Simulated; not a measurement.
Geometry relaxation, with input and output: BH3 (charge +1)

BH3, charge +1, multiplicity 2, computed with wB97X-V/def2-SVP, UKS.

The geometry comes from this level: PBE0-D4/def2-TZVP. Figures and captions count atoms from 1; the log counts them from 0 in places.

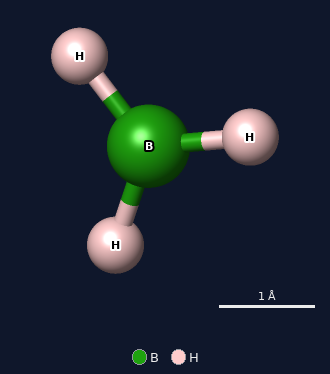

Fig. 1: The input geometry (ball-and-stick view, seen at a tilt). Bond lengths as drawn: B–H 1.19 Å.

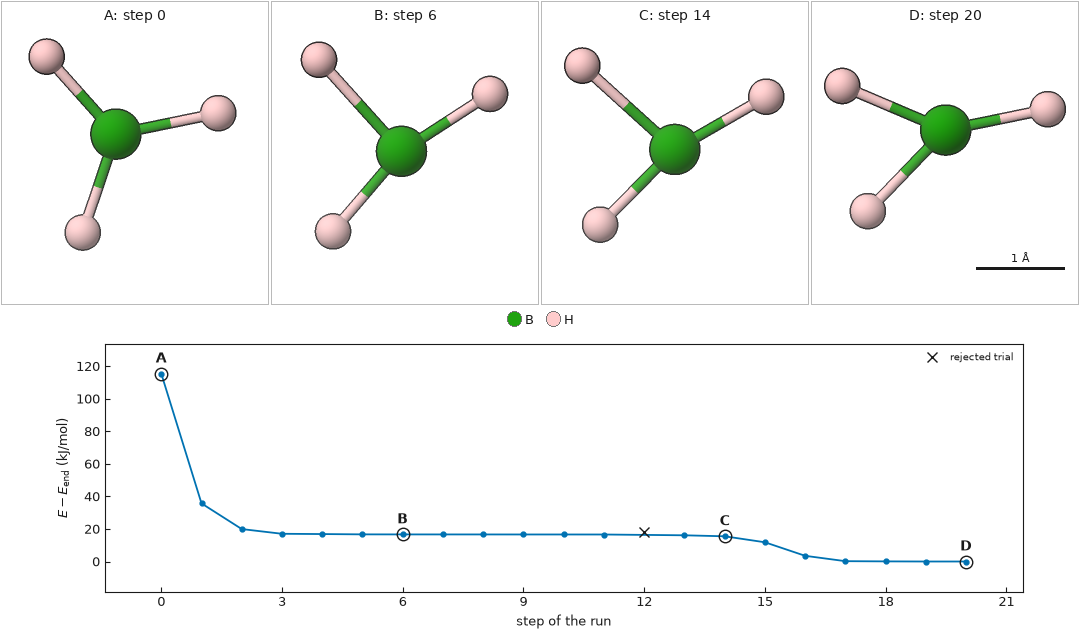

Fig. 2: Frames of the relaxation (ball-and-stick view, seen at a tilt) above the curves, on which the letters mark them (the first geometry is step 0 here and step 1 in the log).

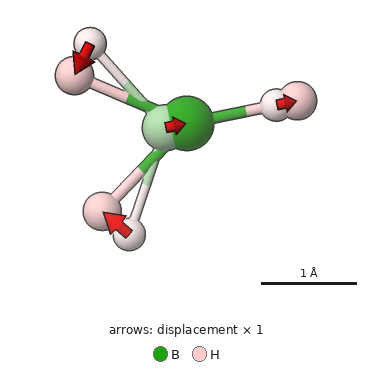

Fig. 3: Start (faint) and end (solid) with the displacements as red arrows, at true length (ball-and-stick view, seen at a tilt). The two geometries are laid on each other by the best rigid fit. The largest moves after the best rigid fit, 0.38 Å, are those of H2 and H4. By element the largest moves are H 0.38 Å, B 0.23 Å. Distances before and after: B1–H2 1.193 → 1.288 Å. Among the angles that change: H2–B1–H4 120.0° → 69.6°, H2–B1–H3 120.0° → 145.2°. After 20 geometry steps the energy has fallen by 115.5 kJ/mol. Largest force component: 4.3 eV/Å at the start, 0.00065 eV/Å at the end. The line search rejected the trial step at point 12 (counted from 0) and went back. (Atoms are counted from 1 in the order of the input.)

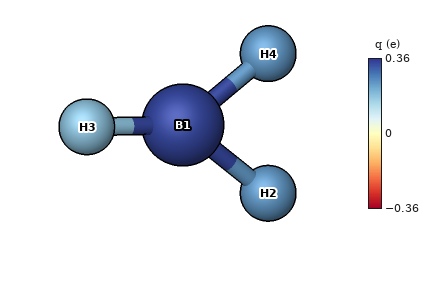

Fig. 4: Mulliken charges, as the colour of each atom (ball-and-stick view, seen at a tilt; atoms are numbered from 1 in the order of the input). By element: B +0.34 and H +0.18 to +0.24 e.

These pictures come from the run below.

### The input
```yaml
basis:
  gaussian:
    orbitals: def2-SVP
crystal:
  periodic: [false, false, false]
  atoms:
    - {symbol: B, position_ang: [0.013900, -0.015100, -0.005100]}
    - {symbol: H, position_ang: [0.982200, 0.381700, 0.568800]}
    - {symbol: H, position_ang: [-0.276200, -1.171800, 0.043000]}
    - {symbol: H, position_ang: [-0.664400, 0.744900, -0.626900]}
total_charge: 1
magnetization:
  spin_polarized: true
  initial_magnetization: 1
hamiltonian:
  xc: {name: wB97X-V}
relax: {}
```

Launched with:
```bash
dft run input.yaml --threads 1 --pin off --max-ram 3480MiB --events-out events.jsonl --progress --plain --runs-dir runs
```

### The program's output
```
The last accepted step is kept in runs//last_step.txt (removed where the run ends without a failure and the disk answers)
Functional definition: wB97X-V
  name "wB97X-V"
  parameter omega = 0.3/bohr
  parameter cx = 0.167
  parameter cx1 = 0.603
  parameter cx2 = 1.194
  parameter css0 = 0.556
  parameter css1 = -0.257
  parameter cos0 = 1.219
  parameter cos1 = -1.850
  parameter b = 6.0
  parameter c = 0.01
  exchange = spin_sum(e_x_unif_sr(omega)*poly(b97_u_x, 1 - cx, cx1, cx2)) + cx*exact_x_sr(omega) + exact_x_lr(omega)
  correlation = spin_sum(e_c_pw_same_spin*poly(b97_u_same, css0, css1))
      + integral(e_c_pw_opposite_spin*poly(b97_u_opposite, cos0, cos1)) + vv10(b, c)
326 factors; integrals over basis functions are off by at most 3.8e-4 eV
109 factors; integrals over basis functions are off by at most 1.4e-6 eV
mean field evaluation 1: about -709.5816 eV, gradient 6.3e0 eV
mean field evaluation 2: about -709.8893 eV, gradient 1.2e0 eV
mean field evaluation 4: about -709.9042 eV, gradient 1.0e-1 eV
mean field evaluation 8: about -709.9052 eV, gradient 7.2e-2 eV
mean field evaluation 16: about -709.9193 eV, gradient 6.1e-3 eV
mean field evaluation 32: about -709.9194 eV, gradient 6.0e-3 eV
mean field -709.91947967 eV, -26.0890596772 hartree, gradient 1.4e-6 eV, S^2 0.755402; 4 other end points of the search recorded, 0 dependent functions left out
the calculation of the forces begins
reference -709.91947873 eV, -26.0890596425 hartree; 4, 3 occupied and 25, 26 virtual orbitals, 326 factors
relax step   1: F+E_penalty+E_count = -709.91947967 eV  Δ(F+E_penalty+E_count) = +0.000e0 eV  max|allowed force component| = 4.337e0 eV/Å  Δτ_max = 0.0000 Å  (167 SCF iters, accepted)
these checks for a lower state are left out or cut short: starts, cluster_reference, orbital_swaps, neighbouring_geometries, increment
326 factors; integrals over basis functions are off by at most 4.0e-4 eV
109 factors; integrals over basis functions are off by at most 1.4e-6 eV
mean field -710.74616002 eV, -26.1194396196 hartree, gradient 5.0e-5 eV, S^2 0.755406; 1 other end points of the search recorded, 0 dependent functions left out
[... from here on the field's lines of each further geometry are left out, up to the last ...]
relax step   2: F+E_penalty+E_count = -710.74616002 eV  Δ(F+E_penalty+E_count) = -8.267e-1 eV  max|allowed force component| = 2.111e0 eV/Å  Δτ_max = 0.1944 Å  (32 SCF iters, accepted)
relax step   3: F+E_penalty+E_count = -710.90957758 eV  Δ(F+E_penalty+E_count) = -1.634e-1 eV  max|allowed force component| = 6.696e-1 eV/Å  Δτ_max = 0.1135 Å  (24 SCF iters, accepted)
relax step   4: F+E_penalty+E_count = -710.93965434 eV  Δ(F+E_penalty+E_count) = -3.008e-2 eV  max|allowed force component| = 1.662e-1 eV/Å  Δτ_max = 0.0257 Å  (24 SCF iters, accepted)
relax step   5: F+E_penalty+E_count = -710.94142328 eV  Δ(F+E_penalty+E_count) = -1.769e-3 eV  max|allowed force component| = 1.511e-1 eV/Å  Δτ_max = 0.0280 Å  (23 SCF iters, accepted)
relax step   6: F+E_penalty+E_count = -710.94335443 eV  Δ(F+E_penalty+E_count) = -1.931e-3 eV  max|allowed force component| = 6.891e-2 eV/Å  Δτ_max = 0.0141 Å  (23 SCF iters, accepted)
relax step   7: F+E_penalty+E_count = -710.94364790 eV  Δ(F+E_penalty+E_count) = -2.935e-4 eV  max|allowed force component| = 2.955e-2 eV/Å  Δτ_max = 0.0111 Å  (22 SCF iters, accepted)
relax step   8: F+E_penalty+E_count = -710.94377094 eV  Δ(F+E_penalty+E_count) = -1.230e-4 eV  max|allowed force component| = 1.479e-2 eV/Å  Δτ_max = 0.0034 Å  (22 SCF iters, accepted)
relax step   9: F+E_penalty+E_count = -710.94385125 eV  Δ(F+E_penalty+E_count) = -8.030e-5 eV  max|allowed force component| = 1.718e-2 eV/Å  Δτ_max = 0.0035 Å  (22 SCF iters, accepted)
relax step  10: F+E_penalty+E_count = -710.94403075 eV  Δ(F+E_penalty+E_count) = -1.795e-4 eV  max|allowed force component| = 3.988e-2 eV/Å  Δτ_max = 0.0045 Å  (23 SCF iters, accepted)
relax step  11: F+E_penalty+E_count = -710.94407160 eV  Δ(F+E_penalty+E_count) = -4.085e-5 eV  max|allowed force component| = 4.534e-2 eV/Å  Δτ_max = 0.0015 Å  (19 SCF iters, accepted)
relax step  12: F+E_penalty+E_count = -710.94422022 eV  Δ(F+E_penalty+E_count) = -1.486e-4 eV  max|allowed force component| = 4.638e-2 eV/Å  Δτ_max = 0.0024 Å  (22 SCF iters, accepted)
relax step  13: F+E_penalty+E_count = -710.92592241 eV  Δ(F+E_penalty+E_count) = +1.830e-2 eV  max|allowed force component| = 8.623e-1 eV/Å  Δτ_max = 0.1664 Å  (27 SCF iters, rejected (line search))
relax step  14: F+E_penalty+E_count = -710.94930065 eV  Δ(F+E_penalty+E_count) = -5.080e-3 eV  max|allowed force component| = 2.498e-1 eV/Å  Δτ_max = 0.0504 Å  (24 SCF iters, accepted)
relax step  15: F+E_penalty+E_count = -710.95564678 eV  Δ(F+E_penalty+E_count) = -6.346e-3 eV  max|allowed force component| = 4.281e-1 eV/Å  Δτ_max = 0.0449 Å  (24 SCF iters, accepted)
relax step  16: F+E_penalty+E_count = -710.99371922 eV  Δ(F+E_penalty+E_count) = -3.807e-2 eV  max|allowed force component| = 2.119e-1 eV/Å  Δτ_max = 0.0546 Å  (27 SCF iters, accepted)
relax step  17: F+E_penalty+E_count = -711.07993501 eV  Δ(F+E_penalty+E_count) = -8.622e-2 eV  max|allowed force component| = 9.442e-1 eV/Å  Δτ_max = 0.1993 Å  (27 SCF iters, accepted)
relax step  18: F+E_penalty+E_count = -711.11406678 eV  Δ(F+E_penalty+E_count) = -3.413e-2 eV  max|allowed force component| = 2.690e-1 eV/Å  Δτ_max = 0.0626 Å  (27 SCF iters, accepted)
relax step  19: F+E_penalty+E_count = -711.11538125 eV  Δ(F+E_penalty+E_count) = -1.314e-3 eV  max|allowed force component| = 2.454e-1 eV/Å  Δτ_max = 0.0162 Å  (23 SCF iters, accepted)
relax step  20: F+E_penalty+E_count = -711.11617403 eV  Δ(F+E_penalty+E_count) = -7.928e-4 eV  max|allowed force component| = 2.743e-2 eV/Å  Δτ_max = 0.0302 Å  (23 SCF iters, accepted)
the calculation of the forces begins
reference -711.11618633 eV, -26.1330378357 hartree; 4, 3 occupied and 25, 26 virtual orbitals, 326 factors
relax step  21: F+E_penalty+E_count = -711.11618691 eV  Δ(F+E_penalty+E_count) = -1.288e-5 eV  max|allowed force component| = 6.505e-4 eV/Å  Δτ_max = 0.0008 Å  (19 SCF iters, accepted)
326 factors; integrals over basis functions are off by at most 1.3e-3 eV
109 factors; integrals over basis functions are off by at most 1.4e-6 eV
mean field -711.11618691 eV, -26.1330378571 hartree, gradient 1.4e-5 eV, S^2 0.752455; 1 other end points of the search recorded, 0 dependent functions left out
the calculation of the forces begins
reference -711.11618633 eV, -26.1330378357 hartree; 4, 3 occupied and 25, 26 virtual orbitals, 326 factors
Total energy: -711.11618633 eV, -26.1330378357 hartree
Atom 0 at    -0.036302    -0.240385     0.009520 Å, force     0.000319     0.000008    -0.000299 eV/Å
Atom 1 at     0.779731     0.687278     0.373454 Å, force     0.000440     0.000085     0.000426 eV/Å
Atom 2 at    -0.293581    -1.399651     0.084686 Å, force    -0.000267     0.000558    -0.000063 eV/Å
Atom 3 at    -0.394348     0.892458    -0.487861 Å, force    -0.000492    -0.000650    -0.000064 eV/Å
Dipole moment:     0.052105     0.234656    -0.015193 e Å
```

### Trajectory as extended XYZ (Å, eV, eV/Å), 21 frames, from step=1 to step=21
```
4
Properties=species:S:1:pos:R:3:forces:R:3 step=1 energy=-709.91948
B     0.0139   -0.0151   -0.0051   -4.3373  -1.7829  -2.5689
H     0.9822    0.3817    0.5688    2.7322   1.1212   1.6190
H    -0.2762   -1.1718    0.0430    1.1223  -1.2465   1.0265
H    -0.6644    0.7449   -0.6269    0.4828   1.9082  -0.0765
4
Properties=species:S:1:pos:R:3:forces:R:3 step=2 energy=-710.74616
B    -0.1029   -0.0630   -0.0741   -2.1110  -0.8675  -1.2514
H     0.9473    0.3675    0.5480    0.9252   0.3808   0.5479
H    -0.1684   -1.2988    0.1431    0.4704   0.8455   0.1409
H    -0.6205    0.9340   -0.6372    0.7154  -0.3588   0.5626
4
Properties=species:S:1:pos:R:3:forces:R:3 step=3 energy=-710.90958
B    -0.1948   -0.1010   -0.1288   -0.3883  -0.1604  -0.2281
H     0.9088    0.3523    0.5252    0.2801   0.1169   0.1654
H    -0.0984   -1.2972    0.1904   -0.0778   0.6696  -0.1956
H    -0.5601    0.9856   -0.6070    0.1861  -0.6261   0.2583
4
Properties=species:S:1:pos:R:3:forces:R:3 step=4 energy=-710.93965
B    -0.2039   -0.1047   -0.1334   -0.0977  -0.0468  -0.0619
H     0.9243    0.3592    0.5341    0.1259   0.0544   0.0745
H    -0.1066   -1.2756    0.1799   -0.0480   0.1586  -0.0638
H    -0.5582    0.9608   -0.6008    0.0198  -0.1662   0.0511
4
Properties=species:S:1:pos:R:3:forces:R:3 step=5 energy=-710.94142
B    -0.2145   -0.1088   -0.1373    0.1511   0.0480   0.0640
H     0.9469    0.3695    0.5470   -0.0768  -0.0273  -0.0432
H    -0.1137   -1.2760    0.1741   -0.0637   0.1128  -0.0545
H    -0.5631    0.9550   -0.6040   -0.0106  -0.1336   0.0337
4
Properties=species:S:1:pos:R:3:forces:R:3 step=6 energy=-710.94335
B    -0.2008   -0.1073   -0.1402   -0.0137   0.0087   0.0689
H     0.9439    0.3695    0.5461    0.0013   0.0027  -0.0084
H    -0.1209   -1.2707    0.1735    0.0040  -0.0054  -0.0319
H    -0.5668    0.9482   -0.5997    0.0084  -0.0059  -0.0286
4
Properties=species:S:1:pos:R:3:forces:R:3 step=7 energy=-710.94365
B    -0.2039   -0.1050   -0.1298    0.0042  -0.0256  -0.0296
H     0.9450    0.3709    0.5454    0.0090   0.0124   0.0076
H    -0.1207   -1.2717    0.1679   -0.0068  -0.0084   0.0141
H    -0.5649    0.9456   -0.6037   -0.0063   0.0217   0.0079
4
Properties=species:S:1:pos:R:3:forces:R:3 step=8 energy=-710.94377
B    -0.2029   -0.1064   -0.1328    0.0029  -0.0148   0.0030
H     0.9455    0.3722    0.5458   -0.0013   0.0085  -0.0025
H    -0.1219   -1.2725    0.1691   -0.0044   0.0003  -0.0021
H    -0.5652    0.9464   -0.6023    0.0029   0.0060   0.0016
4
Properties=species:S:1:pos:R:3:forces:R:3 step=9 energy=-710.94385
B    -0.2015   -0.1077   -0.1315   -0.0135  -0.0105  -0.0090
H     0.9450    0.3755    0.5448    0.0022   0.0172  -0.0019
H    -0.1241   -1.2740    0.1679   -0.0026  -0.0078   0.0008
H    -0.5639    0.9460   -0.6013    0.0139   0.0011   0.0101
4
Properties=species:S:1:pos:R:3:forces:R:3 step=10 energy=-710.94403
B    -0.2017   -0.1098   -0.1325    0.0081  -0.0399   0.0237
H     0.9446    0.3799    0.5437   -0.0096   0.0166  -0.0111
H    -0.1261   -1.2764    0.1676   -0.0085   0.0118  -0.0127
H    -0.5613    0.9461   -0.5990    0.0100   0.0115   0.0001
4
Properties=species:S:1:pos:R:3:forces:R:3 step=11 energy=-710.94407
B    -0.2018   -0.1100   -0.1325    0.0104  -0.0453   0.0280
H     0.9448    0.3799    0.5431   -0.0104   0.0174  -0.0120
H    -0.1273   -1.2769    0.1673   -0.0096   0.0146  -0.0148
H    -0.5602    0.9466   -0.5980    0.0096   0.0133  -0.0013
4
Properties=species:S:1:pos:R:3:forces:R:3 step=12 energy=-710.94422
B    -0.2015   -0.1109   -0.1320    0.0078  -0.0464   0.0263
H     0.9444    0.3813    0.5419   -0.0089   0.0225  -0.0120
H    -0.1291   -1.2778    0.1664   -0.0111   0.0098  -0.0146
H    -0.5584    0.9471   -0.5966    0.0122   0.0141   0.0003
4
Properties=species:S:1:pos:R:3:forces:R:3 step=13 energy=-710.92592 accepted=F
B    -0.2015   -0.1863   -0.1551    0.6368  -0.1754   0.8623
H     0.9243    0.5405    0.4979   -0.4755  -0.2852  -0.3228
H    -0.2044   -1.3638    0.1515   -0.0908   0.4744  -0.3508
H    -0.4629    0.9493   -0.5144   -0.0705  -0.0139  -0.1887
4
Properties=species:S:1:pos:R:3:forces:R:3 step=14 energy=-710.94930
B    -0.1986   -0.1321   -0.1329    0.1536  -0.2498   0.2361
H     0.9352    0.4283    0.5264   -0.1002   0.0306  -0.0838
H    -0.1520   -1.3026    0.1595   -0.0551   0.1272  -0.1014
H    -0.5291    0.9462   -0.5732    0.0017   0.0920  -0.0509
4
Properties=species:S:1:pos:R:3:forces:R:3 step=15 energy=-710.95565
B    -0.1960   -0.1511   -0.1342    0.3082  -0.3494   0.4281
H     0.9255    0.4696    0.5116   -0.2088  -0.0106  -0.1584
H    -0.1720   -1.3248    0.1538   -0.0849   0.2307  -0.1761
H    -0.5020    0.9460   -0.5514   -0.0145   0.1292  -0.0936
4
Properties=species:S:1:pos:R:3:forces:R:3 step=16 energy=-710.99372
B    -0.1601   -0.1715   -0.0986    0.1381   0.0302   0.1657
H     0.9033    0.5095    0.4862   -0.2119   0.1284  -0.1825
H    -0.2073   -1.3366    0.1292   -0.0868  -0.1910  -0.0541
H    -0.4805    0.9383   -0.5371    0.1607   0.0324   0.0709
4
Properties=species:S:1:pos:R:3:forces:R:3 step=17 energy=-711.07993
B    -0.0968   -0.2469   -0.0287    0.5908   0.9442   0.1810
H     0.8235    0.6679    0.3953   -0.4849  -0.5564  -0.2041
H    -0.3051   -1.4097    0.0732   -0.0652  -0.1279  -0.0097
H    -0.3660    0.9284   -0.4600   -0.0407  -0.2599   0.0328
4
Properties=species:S:1:pos:R:3:forces:R:3 step=18 energy=-711.11407
B    -0.0441   -0.2410    0.0045    0.0782   0.2690  -0.0111
H     0.8107    0.6587    0.3897   -0.1347  -0.1081  -0.0661
H    -0.3266   -1.3953    0.0570   -0.0075  -0.0147   0.0012
H    -0.3845    0.9173   -0.4714    0.0640  -0.1462   0.0760
4
Properties=species:S:1:pos:R:3:forces:R:3 step=19 energy=-711.11538
B    -0.0421   -0.2419    0.0060    0.0679   0.2454  -0.0116
H     0.7989    0.6675    0.3830   -0.0756  -0.0725  -0.0345
H    -0.3166   -1.3950    0.0650   -0.0228  -0.0834   0.0047
H    -0.3847    0.9092   -0.4743    0.0305  -0.0896   0.0414
4
Properties=species:S:1:pos:R:3:forces:R:3 step=20 energy=-711.11617
B    -0.0365   -0.2400    0.0094   -0.0053  -0.0274   0.0007
H     0.7803    0.6869    0.3737    0.0003   0.0021   0.0002
H    -0.2940   -1.4002    0.0844    0.0047   0.0255  -0.0016
H    -0.3943    0.8930   -0.4877    0.0003  -0.0002   0.0007
4
Properties=species:S:1:pos:R:3:forces:R:3 step=21 energy=-711.11619
B    -0.0363   -0.2404    0.0095    0.0003   0.0000  -0.0003
H     0.7797    0.6873    0.3735    0.0004   0.0001   0.0004
H    -0.2936   -1.3997    0.0847   -0.0003   0.0006  -0.0001
H    -0.3943    0.8925   -0.4879   -0.0005  -0.0006  -0.0001
```

### Results in brief

```tsv
quantity	value
outcome	converged
total energy	−26.133038 hartree
basis functions	29
largest force	0.001 eV/Å
⟨S²⟩	0.752
SCF solution under orbital rotations	stable
hardware	1 thread of Arm Neoverse V1, 24 GiB of memory available, shared host
wall time	42 s
peak memory	0.12 GiB
```
